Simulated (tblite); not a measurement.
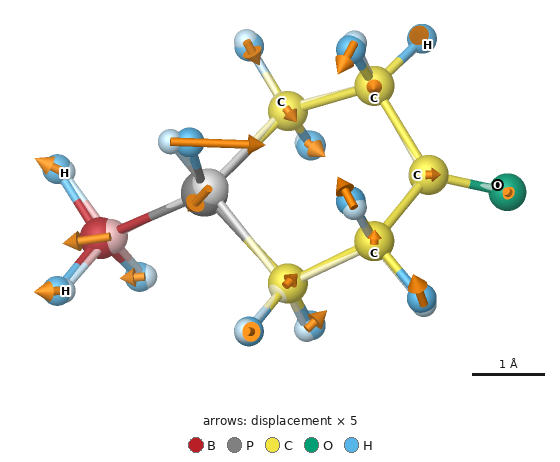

This is a relaxation of C5H12BOP. The starting structure is drawn faded, the final one solid; orange arrows show the displacements, 5 times their true length. The two geometries are superimposed by the best rigid fit.

Style: ball-and-stick. Shown at a tilt.

These are results of GFN2-xTB geometry optimisation, gas phase in tblite 0.8.0, not measurements. 

Atoms of which element are displaced furthest, and by how much?

Hydrogen: up to 0.27 Å, against 0.14 Å for boron.

Describe the change and its energy.

The energy falls by 9.41 kcal/mol in 61 geometry steps. The largest move after the best rigid fit is that of an H atom, 0.27 Å. By element the largest moves are H 0.27 Å, B 0.14 Å, P 0.13 Å, C 0.05 Å, O 0.04 Å. Among the contacts that change: C–H 1.126 → 1.092 Å, C–P 1.823 → 1.837 Å, C–O 1.215 → 1.203 Å, B–H 1.181 → 1.189 Å. Among the angles between lasting bonds that change: C–P–H 109.9° → 99.0°, B–P–H 110.9° → 121.6°, B–P–C 109.8° → 116.5°. The run took 0.4 s on 1 thread of Arm Neoverse V2 (shared host).
